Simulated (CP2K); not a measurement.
**C3H9N (propylamine) at B3LYP/6-31G(d) (spherical functions)**

Aim: the energy change on altering one bond length of C3H9N (propylamine) at B3LYP/6-31G* (spherical functions), from 2 runs. 

Program for the calculation: CP2K 2026.2.

1 further run of the same task is left out (set aside as unsound or not needed).

## Step 1: The structure to begin with

C3H9N: 13 atoms, total charge 0, spin state singlet. As SMILES, `CCCN`. The coordinates come from a PBE0-D4/def2-TZVP relaxation. This is one conformer, not always the lowest.

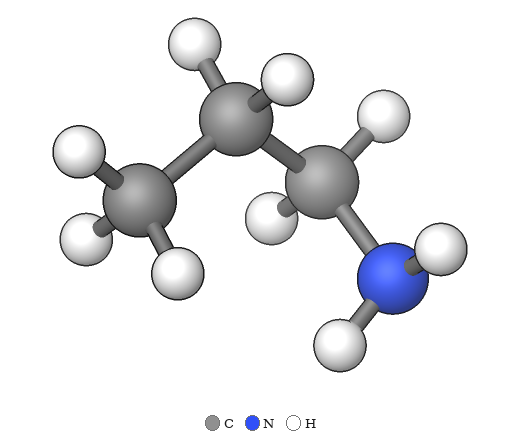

The structure, seen from a chosen angle (carbon grey, nitrogen blue, hydrogen white).

## Step 2: The energy at B3LYP/6-31G(d) (spherical functions)

Input file mol.inp:

```
&GLOBAL
  PROJECT_NAME mol
  RUN_TYPE ENERGY
  PRINT_LEVEL MEDIUM
&END GLOBAL

&FORCE_EVAL
  METHOD QS
  &DFT
    BASIS_SET_FILE_NAME ./6_31gs.basis
    POTENTIAL_FILE_NAME POTENTIAL
    CHARGE 0
    MULTIPLICITY 1
    &QS
      METHOD GAPW
      EPS_DEFAULT 1.0E-10
    &END QS
    &MGRID
      CUTOFF 280
      REL_CUTOFF 50
      NGRIDS 4
    &END MGRID
    &POISSON
      PERIODIC NONE
      POISSON_SOLVER MULTIPOLE
    &END POISSON
    &SCF
      SCF_GUESS ATOMIC
      EPS_SCF 1.0E-06
      MAX_SCF 30
      &OT ON
        MINIMIZER DIIS
        PRECONDITIONER FULL_SINGLE_INVERSE
      &END OT
      &OUTER_SCF
        EPS_SCF 1.0E-06
        MAX_SCF 5
      &END OUTER_SCF
    &END SCF
    &XC
      &XC_FUNCTIONAL
        &HYB_GGA_XC_B3LYP
        &END HYB_GGA_XC_B3LYP
      &END XC_FUNCTIONAL
      &HF
        FRACTION 0.2
        &SCREENING
          EPS_SCHWARZ 1.0E-10
          SCREEN_ON_INITIAL_P F
        &END SCREENING
        &INTERACTION_POTENTIAL
          POTENTIAL_TYPE COULOMB
        &END INTERACTION_POTENTIAL
        &MEMORY
          MAX_MEMORY 1050
        &END MEMORY
      &END HF
    &END XC
    &PRINT
      &MOMENTS
        PERIODIC F
        REFERENCE COM
        MAX_MOMENT 1
      &END MOMENTS
      &MO_CUBES
        NLUMO 1
        NHOMO -1
        WRITE_CUBE F
      &END MO_CUBES
      &LOWDIN ON
      &END LOWDIN
      &HIRSHFELD OFF
      &END HIRSHFELD
    &END PRINT
  &END DFT
  &SUBSYS
    &CELL
      ABC [angstrom] 11.2 10.2 10.3
      PERIODIC NONE
    &END CELL
    &COORD
      C     -1.377900     0.221800     0.509700
      C     -0.298300    -0.788700     0.163000
      C      1.099100    -0.182300     0.067600
      N      1.304000     0.822500    -0.961500
      H     -2.359000    -0.251500     0.588100
      H     -1.167200     0.709300     1.466500
      H     -1.456900     1.003200    -0.251000
      H     -0.539700    -1.277600    -0.788900
      H     -0.282600    -1.582700     0.918600
      H      1.361700     0.270300     1.030600
      H      1.826800    -0.983100    -0.098000
      H      1.066200     0.451400    -1.873800
      H      0.709100     1.626300    -0.805800
    &END COORD
    &TOPOLOGY
      &CENTER_COORDINATES
      &END CENTER_COORDINATES
    &END TOPOLOGY
    &KIND C
      BASIS_SET 6-31Gs
      POTENTIAL ALL
      LEBEDEV_GRID 194
      RADIAL_GRID 100
    &END KIND
    &KIND N
      BASIS_SET 6-31Gs
      POTENTIAL ALL
      LEBEDEV_GRID 194
      RADIAL_GRID 100
    &END KIND
    &KIND H
      BASIS_SET 6-31Gs
      POTENTIAL ALL
      LEBEDEV_GRID 194
      RADIAL_GRID 100
    &END KIND
  &END SUBSYS
&END FORCE_EVAL
```

Launch:

```sh
$ OMP_NUM_THREADS=1 cp2k.psmp -i mol.inp > mol.out 2>&1
```

What it wrote:

```text
CP2K| version string:                                       CP2K version 2026.2
[...]
 GLOBAL| Method name                                                        CP2K
[...]
 GLOBAL| Run type                                                         ENERGY
[...]
 DFT| Spin restricted Kohn-Sham (RKS) calculation                            RKS
 DFT| Multiplicity                                                             1
[...]
 DFT| Charge                                                                   0
[...]
 FUNCTIONAL| HYB_GGA_XC_B3LYP:
[...]
 QS| Method:                                                                GAPW
[...]
 QS| Density cutoff [a.u.]:                                                140.0
[...]
 QS| Relative density cutoff [a.u.]:                                        25.0
[...]
                             - Atoms:                                         13
[...]
                             - Spherical basis functions:                     74
[...]
 Number of electrons:                                                         34
[...]
     1 OT DIIS     0.80E-01    3.9     0.48854206      -168.9775967186 -1.69E+02
[...]
    15 OT DIIS     0.80E-01    1.7     0.00000086      -174.4791787594 -2.04E-11
  *** SCF run converged in    15 steps ***
[...]
  Overlap energy of the core charge distribution:               0.00000597209787
  Self energy of the core charge distribution:               -147.83208223016274
  Core Hamiltonian energy:                                    -24.43362715789987
  Hartree energy:                                              56.73342268165859
  Exchange-correlation energy:                                 -9.47678937783001
  Hartree-Fock Exchange energy:                                -5.08326189714400
[...]
                     Mulliken Population Analysis
 #  Atom  Element  Kind  Atomic population                           Net charge
       1     C        1          6.443242                             -0.443242
       2     C        1          6.247348                             -0.247348
       3     C        1          6.135085                             -0.135085
       4     N        2          7.706788                             -0.706788
       5     H        3          0.853222                              0.146778
       6     H        3          0.858107                              0.141893
       7     H        3          0.868808                              0.131192
       8     H        3          0.876994                              0.123006
       9     H        3          0.871902                              0.128098
      10     H        3          0.865259                              0.134741
      11     H        3          0.862403                              0.137597
      12     H        3          0.708191                              0.291809
[...]
 HOMO - LUMO gap [eV] :    8.276024
 ENERGY| Total FORCE_EVAL ( QS ) energy [hartree]           -174.479178759395239
[...]
```

Wall time 2.1 min (1 thread of Arm Neoverse V1, shared host); peak memory 0.68 GiB.

## Step 3: The distorted shape

Input file molecule.inp:

```
&GLOBAL
  PROJECT molecule
  RUN_TYPE ENERGY
  PRINT_LEVEL MEDIUM
&END GLOBAL
&FORCE_EVAL
  METHOD Quickstep
  &DFT
    BASIS_SET_FILE_NAME ./6_31gs.basis
    POTENTIAL_FILE_NAME POTENTIAL
    &QS
      METHOD GAPW
      EPS_DEFAULT 1.0E-10
    &END QS
    &MGRID
      CUTOFF 280
      REL_CUTOFF 50
      NGRIDS 4
    &END MGRID
    &POISSON
      PERIODIC NONE
      POISSON_SOLVER MULTIPOLE
    &END POISSON
    &SCF
      SCF_GUESS ATOMIC
      EPS_SCF 1.0E-07
      MAX_SCF 80
      ADDED_MOS 3
      &DIAGONALIZATION
        ALGORITHM STANDARD
      &END DIAGONALIZATION
      &MIXING
        METHOD DIRECT_P_MIXING
        ALPHA 0.4
      &END MIXING
    &END SCF
    &XC
      &XC_FUNCTIONAL
        &HYB_GGA_XC_B3LYP
        &END HYB_GGA_XC_B3LYP
      &END XC_FUNCTIONAL
      &HF
        FRACTION 0.2
        &SCREENING
          EPS_SCHWARZ 1.0E-10
        &END SCREENING
        &MEMORY
          MAX_MEMORY 1050
        &END MEMORY
      &END HF
    &END XC
    &PRINT
      &MOMENTS
        PERIODIC F
        REFERENCE COM
        MAX_MOMENT 1
      &END MOMENTS
      &MO ON
        ENERGIES T
        OCCUPATION_NUMBERS T
        NDIGITS 6
        &EACH
          QS_SCF 0
        &END EACH
        ADD_LAST NUMERIC
      &END MO
      &LOWDIN ON
      &END LOWDIN
      &HIRSHFELD OFF
      &END HIRSHFELD
    &END PRINT
  &END DFT
  &SUBSYS
    &CELL
      ABC 11.2 10.6 10.3
      PERIODIC NONE
    &END CELL
    &COORD
      UNIT bohr
      C     -2.0417244    -0.3403794     0.8160707
      C     -0.0015760    -2.2499476     0.1609026
      C      2.6391273    -1.1040177    -0.0193773
      N      3.0263321     0.7947791    -1.9640944
      H     -3.8957347    -1.2347867     0.9642252
      H     -1.6435591     0.5808621     2.6241606
      H     -2.1910127     1.1362526    -0.6214440
      H     -0.4577559    -3.1738347    -1.6379277
      H      0.0280927    -3.7503902     1.5887797
      H      3.1353693    -0.2487276     1.8004290
      H      4.0142810    -2.6173104    -0.3323159
      H      2.5769553     0.0935018    -3.6880916
      H      1.3400048     3.0732616    -1.5227413
    &END COORD
    &TOPOLOGY
      &CENTER_COORDINATES
      &END CENTER_COORDINATES
    &END TOPOLOGY
    &KIND C
      BASIS_SET 6-31Gs
      POTENTIAL ALL
      LEBEDEV_GRID 194
      RADIAL_GRID 100
    &END KIND
    &KIND N
      BASIS_SET 6-31Gs
      POTENTIAL ALL
      LEBEDEV_GRID 194
      RADIAL_GRID 100
    &END KIND
    &KIND H
      BASIS_SET 6-31Gs
      POTENTIAL ALL
      LEBEDEV_GRID 194
      RADIAL_GRID 100
    &END KIND
  &END SUBSYS
&END FORCE_EVAL
```

Launch:

```sh
$ OMP_NUM_THREADS=1 cp2k.psmp molecule.inp > molecule.out
```

What it wrote, shortened:

```text
CP2K| version string:                                       CP2K version 2026.2
[...]
 GLOBAL| Method name                                                        CP2K
[...]
 GLOBAL| Run type                                                         ENERGY
[...]
 DFT| Spin restricted Kohn-Sham (RKS) calculation                            RKS
 DFT| Multiplicity                                                             1
[...]
 DFT| Charge                                                                   0
[...]
 FUNCTIONAL| HYB_GGA_XC_B3LYP:
[...]
 QS| Method:                                                                GAPW
[...]
 QS| Density cutoff [a.u.]:                                                140.0
[...]
 QS| Relative density cutoff [a.u.]:                                        25.0
[...]
                             - Atoms:                                         13
[...]
                             - Spherical basis functions:                     74
[...]
 Number of electrons:                                                         34
[...]
     1 P_Mix/Diag. 0.40E+00    3.8     0.46881199      -174.9584572422 -1.75E+02
[...]
    17 DIIS/Diag.  0.57E-07    1.6     0.00000001      -174.4012175167 -2.56E-13
  *** SCF run converged in    17 steps ***
[...]
  Overlap energy of the core charge distribution:               0.00000577638255
  Self energy of the core charge distribution:               -147.83208223016274
  Core Hamiltonian energy:                                    -24.80251481572280
  Hartree energy:                                              57.07181520263502
  Exchange-correlation energy:                                 -9.37086027596752
  Hartree-Fock Exchange energy:                                -5.04944650112025
[...]
                     Mulliken Population Analysis
 #  Atom  Element  Kind  Atomic population                           Net charge
       1     C        1          6.437406                             -0.437406
       2     C        1          6.247832                             -0.247832
       3     C        1          6.124172                             -0.124172
       4     N        2          7.589838                             -0.589838
[...]
  Dipole moment [Debye]
    X= -0.1156260E+01 Y= -0.7823296E+00 Z= -0.6645726E-01  Total=      1.3976381
 ENERGY| Total FORCE_EVAL ( QS ) energy [hartree]           -174.401217516699688
[...]
```

Run time: 31 s. Hardware: 1 thread of Arm Neoverse V1, shared host; peak memory 0.68 GiB.

## Step 4: Results

At B3LYP/6-31G* (spherical functions):

```
                                                          quantity          value
                                         first shape: total energy  -174.47918 Eh
                                        first shape: dipole moment         1.38 D
                                          first shape: HOMO energy       -6.13 eV
                                          first shape: LUMO energy        2.14 eV
                                        first shape: HOMO–LUMO gap        8.28 eV
                                     distorted shape: total energy  -174.40122 Eh
                                    distorted shape: dipole moment         1.40 D
                                      distorted shape: HOMO energy       -6.20 eV
                                      distorted shape: LUMO energy       -0.60 eV
                                    distorted shape: HOMO–LUMO gap        5.60 eV
energy change with the N4–H13 bond stretched from 1.012 to 1.518 Å       2.121 eV
```

In words: With the N4–H13 bond stretched from 1.012 to 1.518 Å the energy rises by 2.12 eV (49 kcal/mol). The first shape isn't relaxed at this level, so the change isn't measured from a minimum.
